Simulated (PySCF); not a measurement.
**C₂H₁₃BN₂Si₂: density, localisation and related maps**

Input

```
{"job": {"xc": "WP04", "basis": "pcSseg-1", "solvent": "tetrahydrofuran", "kind": "nmr", "pop": true}, "charge": 0, "multiplicity": 1}
B      2.401952     0.242189    -0.799717
N      1.798052    -0.093859     0.391341
C      0.885915    -1.182310     0.639211
C     -0.490649    -0.684773     1.104370
N     -1.162448     0.149348     0.135147
Si    -1.844813    -0.635165    -1.256265
Si    -0.860943     1.859871     0.140556
H      3.113473     1.172515    -0.827580
H      2.213996    -0.424933    -1.744743
H      1.942333     0.467534     1.219034
H      1.293296    -1.850036     1.411561
H      0.767587    -1.749819    -0.285382
H     -0.367438    -0.121906     2.035143
H     -1.113373    -1.559506     1.318889
H     -2.364655    -1.918805    -0.774698
H     -2.912800     0.237363    -1.733907
H     -0.870999    -0.871824    -2.328313
H     -2.125081     2.490788    -0.239438
H      0.202282     2.284481    -0.772704
H     -0.510835     2.199524     1.523339
```

Run with:

```sh
OMP_NUM_THREADS=1 python ens_run.py task.json out
```

Geometry: GFN2-xTB.

Theory: WP04/pcSseg-1, SCF density, in a tetrahydrofuran solvent model, non-relativistic in PySCF 2.14.0.

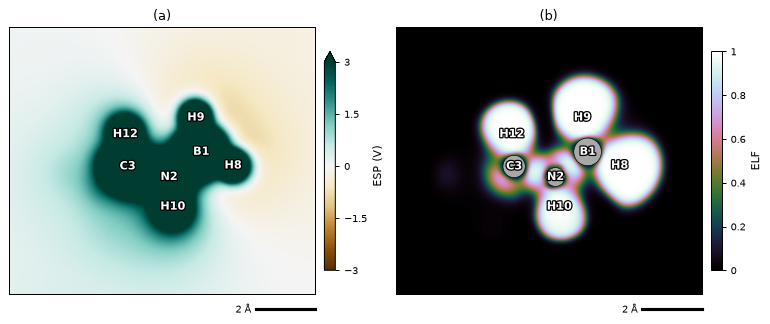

Figure 1. (a) molecular electrostatic potential; (b) electron localisation function on the plane of atoms N2, B1 and H8. Grey discs cover the atomic cores in the ELF map.

Q: Read the bonding off the picture.

A: The plane passes through B, N, C and H nuclei.
B–N (1.38 Å): the ELF peaks at about 0.90 between the atoms (a polar covalent bond).
C–N (1.44 Å): the ELF peaks at about 0.95 between the atoms: a covalent bond.
N–H (1.01 Å): the ELF climbs to about 1 towards the hydrogen, as it does in any bond to H; an ordinary covalent bond to hydrogen.
C–H (1.09 Å): the ELF climbs to about 1 towards the hydrogen (a covalent bond by its length).
B–H (1.17 Å): the ELF climbs to about 1 towards the hydrogen; a covalent bond by its length.
In this plane, outside the dense part of the molecule, the potential is most negative (−0.8 V) near H8.

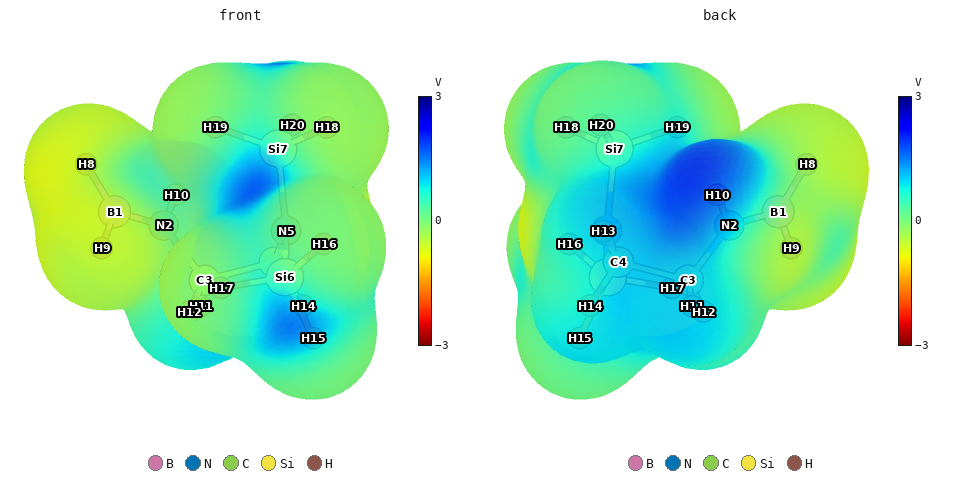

Figure 2. The electrostatic potential painted on the density surface at 0.002 e/bohr³, seen from the front and from behind; the colour scale runs from red (negative) to blue (positive).

Q: Describe the electrostatic potential map.

A: The most negative region (about −0.8 V, or −18 kcal/mol for a unit charge) lies over N5, H8 and H9, the most positive (about +2.0 V, or +46 kcal/mol for a unit charge) over H10.

Time and hardware: the WP04/pcSseg-1 NMR shielding run behind this (20 atoms in its input) needed 31 s on one thread of Intel Xeon 6975P-C, with a peak memory of 1.1 GiB. The host was shared, so the time is rough.
